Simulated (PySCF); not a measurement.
**C4H7Ga: one change and its effect**

System: C4H7Ga.
Method of run A: TDDFT PBE0/6-31G*, vertical, gas phase, core orbitals frozen in the response (PySCF 2.14.0).

The geometry comes from this level: PBE0-D3(BJ)/def2-SVP. Text and figures count atoms from 1; the logs count them from 0 in places.

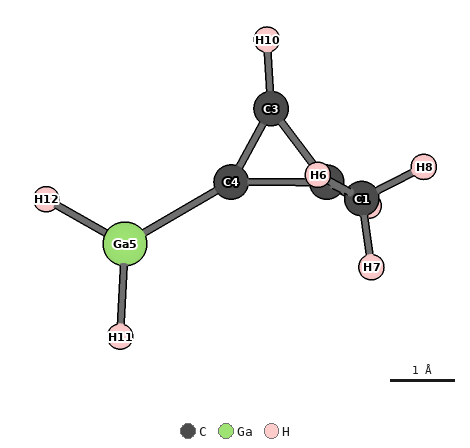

Figure 1. The structure as given in the input (ball-and-stick view, seen at a tilt; atoms are numbered from 1 in the order of the input). Sticks mark near contacts.

### The input, run A
```
{"job": {"kind": "uv", "xc": "PBE0", "basis": "6-31G*"}, "charge": 0, "multiplicity": 1}
C     -1.566615     0.719057    -0.563400
C     -0.831683    -0.482800    -0.015956
C     -0.228934    -0.497092     1.335550
C      0.647979    -0.424810     0.360664
Ga     2.489810    -0.223777    -0.188065
H     -1.160772     1.653397    -0.145044
H     -1.477875     0.772587    -1.661076
H     -2.641838     0.678579    -0.321488
H     -1.203273    -1.438724    -0.421720
H     -0.415864    -0.490091     2.408664
H      2.807486     0.245220    -1.649673
H      3.621198    -0.538312     0.852277
```

The first line tells a small driver script what to run in PySCF; the rest is the geometry in Å.

Command:
```bash
OMP_NUM_THREADS=1 python <driver script> task.json out
```

Hardware: 1 CPU thread, shared host.

### Output (run A)
```
coarse grid: 45440 points
cycle   1  E = -2080.5945457168  dE =  3.890e-02  |g| = 5.772e-01  |ddm| = 3.308e+00
cycle   2  E = -2080.5600647605  dE =  3.448e-02  |g| = 7.466e-01  |ddm| = 1.237e+00
cycle   3  E = -2080.6538871220  dE = -9.382e-02  |g| = 3.651e-02  |ddm| = 7.547e-01
cycle   4  E = -2080.6541256207  dE = -2.385e-04  |g| = 2.069e-02  |ddm| = 5.776e-02
cycle   5  E = -2080.6542294368  dE = -1.038e-04  |g| = 3.405e-03  |ddm| = 2.079e-02
cycle   6  E = -2080.6542314815  dE = -2.045e-06  |g| = 2.087e-03  |ddm| = 4.718e-03
final grid: 95728 points
cycle   7  E = -2080.6542806961  dE =  2.989e-06  |g| = 3.995e-03  |ddm| = 5.096e-03
cycle   8  E = -2080.6542685912  dE =  1.210e-05  |g| = 7.919e-03  |ddm| = 1.021e-02
cycle   9  E = -2080.6542847645  dE = -1.617e-05  |g| = 2.140e-04  |ddm| = 6.881e-03
cycle  10  E = -2080.6542847745  dE = -1.002e-08  |g| = 1.745e-05  |ddm| = 1.818e-04
cycle  11  E = -2080.6542847746  dE = -7.640e-11  |g| = 4.159e-06  |ddm| = 2.196e-05
converged SCF energy = -2080.6542847746

Static polarisability (au): isotropic 66.757, principal 44.504 65.400 90.368

Singlet excitations
state   eV       nm        f      main configurations
  1   4.0218    308.3   0.00102   H-1->L 0.96
  2   4.4249    280.2   0.12794   H->L 0.94
  3   5.0058    247.7   0.00512   H-2->L 0.98
  4   5.8453    212.1   0.00267   H-3->L 0.95
  5   6.5462    189.4   0.00323   H-1->L+1 0.93
  6   7.0490    175.9   0.02535   H->L+1 0.78, H-4->L 0.13
  7   7.1676    173.0   0.00742   H-4->L 0.68, H->L+1 0.10, H->L+2 0.10
  8   7.4344    166.8   0.03100   H->L+2 0.86
  9   7.6333    162.4   0.01151   H-5->L 0.40, H-2->L+1 0.35
 10   7.7871    159.2   0.15827   H-1->L+2 0.81, H-5->L 0.09

Triplet excitations (Tamm-Dancoff, eV): 3.1595 3.7386 4.6210 5.4212
```

The input of run B differs as follows (lines with − go, lines with + come):
```diff
-"basis": "6-31G*"
+"basis": "def2-TZVP"
```

Predict how the results change.

The total energy of run B is 211.5 kcal/mol lower, which measures the change of settings and not a stability. The HOMO goes from −7.09 to −7.24 eV. The LUMO goes from −1.87 to −1.95 eV. The dipole moment goes from 0.67 to 0.58 D. The strongest computed line goes from 7.79 to 7.64 eV (the strongest in each run, whichever transition that is). The SCF takes 12 iterations against 11. The basis functions go from 102 to 214.

### Output (run B)
```
coarse grid: 45440 points
cycle   1  E = -2080.9119106303  dE =  4.164e-02  |g| = 7.982e-01  |ddm| = 2.668e+00
cycle   2  E = -2080.8500420524  dE =  6.187e-02  |g| = 1.077e+00  |ddm| = 1.166e+00
cycle   3  E = -2080.9907936740  dE = -1.408e-01  |g| = 4.522e-02  |ddm| = 7.207e-01
cycle   4  E = -2080.9910873953  dE = -2.937e-04  |g| = 3.194e-02  |ddm| = 6.214e-02
cycle   5  E = -2080.9913260514  dE = -2.387e-04  |g| = 7.108e-03  |ddm| = 2.456e-02
cycle   6  E = -2080.9913350262  dE = -8.975e-06  |g| = 3.601e-03  |ddm| = 7.206e-03
cycle   7  E = -2080.9913383471  dE = -3.321e-06  |g| = 5.202e-04  |ddm| = 3.363e-03
final grid: 95728 points
cycle   8  E = -2080.9913407387  dE =  7.809e-08  |g| = 8.174e-04  |ddm| = 3.599e-03
cycle   9  E = -2080.9913403526  dE =  3.860e-07  |g| = 1.503e-03  |ddm| = 1.717e-03
cycle  10  E = -2080.9913408904  dE = -5.377e-07  |g| = 1.360e-04  |ddm| = 1.160e-03
cycle  11  E = -2080.9913408949  dE = -4.514e-09  |g| = 1.715e-05  |ddm| = 1.144e-04
cycle  12  E = -2080.9913408949  dE = -7.003e-11  |g| = 2.570e-06  |ddm| = 1.797e-05
converged SCF energy = -2080.9913408949

Static polarisability (au): isotropic 76.034, principal 54.515 74.852 98.734

Singlet excitations
state   eV       nm        f      main configurations
  1   4.0468    306.4   0.00097   H-1->L 0.95
  2   4.4599    278.0   0.11759   H->L 0.94
  3   4.9737    249.3   0.00422   H-2->L 0.98
  4   5.8382    212.4   0.00200   H-3->L 0.93
  5   6.3623    194.9   0.00477   H-1->L+1 0.92
  6   6.7743    183.0   0.02712   H->L+1 0.91
  7   7.1129    174.3   0.00572   H-4->L 0.78, H->L+2 0.11
  8   7.3692    168.2   0.02377   H->L+2 0.81
  9   7.5048    165.2   0.00209   H-2->L+1 0.58, H-5->L 0.13, H-4->L 0.09
 10   7.6372    162.3   0.16652   H->L+3 0.57, H-1->L+2 0.32

Triplet excitations (Tamm-Dancoff, eV): 3.1993 3.7503 4.5777 5.4099
```

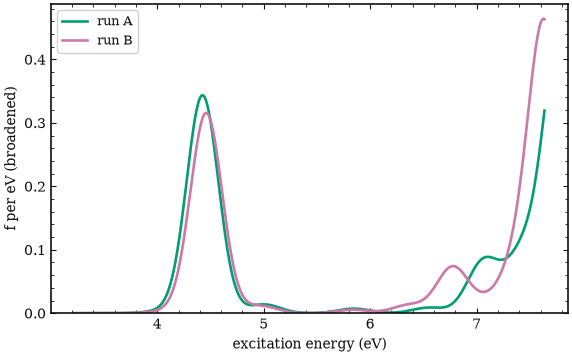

Figure 2. Absorption of the two runs from their computed states, each broadened by a Gaussian of 0.35 eV full width; the range ends where the shorter list of states ends.

### The two runs side by side

| quantity | run A | run B |
| --- | --- | --- |
| outcome | converged | converged |
| total energy (hartree) | −2080.654285 | −2080.991341 |
| HOMO (eV) | −7.09 | −7.24 |
| LUMO (eV) | −1.87 | −1.95 |
| dipole moment (D) | 0.67 | 0.58 |
| lowest excitation (eV) | 4.02 | 4.05 |
| SCF iterations | 11 | 12 |
| strongest computed line (eV) | 7.79 | 7.64 |
| basis functions | 102 | 214 |
| wall time (shared host) | 11 s | 34 s |

For both runs: Spin–orbit coupling is left out, which matters for the heavy atoms.

Hardware used for the timed runs behind this: one thread of Arm Neoverse V1. The machines were shared with other jobs.
